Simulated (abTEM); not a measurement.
# Atom columns of CsCdF₃ along [001]: a STEM simulation

CsCdF₃ in the cubic space group Pm3̄m, a = 4.526 Å. Multislice simulation (abTEM) with 100 keV electrons focused to a probe of 25 mrad half-angle, through 36 Å of crystal along [001], averaged over 2 snapshots of vibrating atoms. The potential is that of free atoms plus the change by bonding from a PBE density from GPAW (a 550 eV cutoff and 4 × 4 × 4 k-points). The annular bright-field detector collects from 12 to 25 mrad. Symbols in the lower left quarter mark the atom columns.

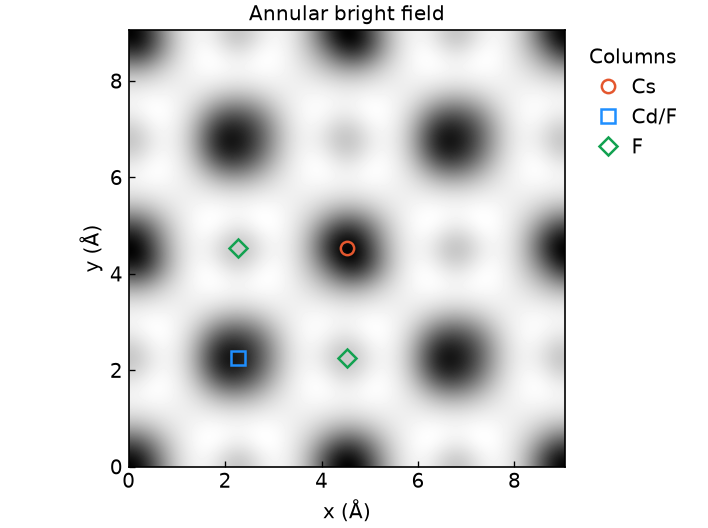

In the annular bright field atoms are dark: the Cs column lies about 40 % under the open gap, Cd/F about 36 % and F about 7 %. In the length of one repeat the Cd/F column holds two atoms and the Cs column one.

Cost of the run (abTEM, STEM image, CsCdF3): 8.6 s of wall time on 1 thread of Arm Neoverse V2, shared host.
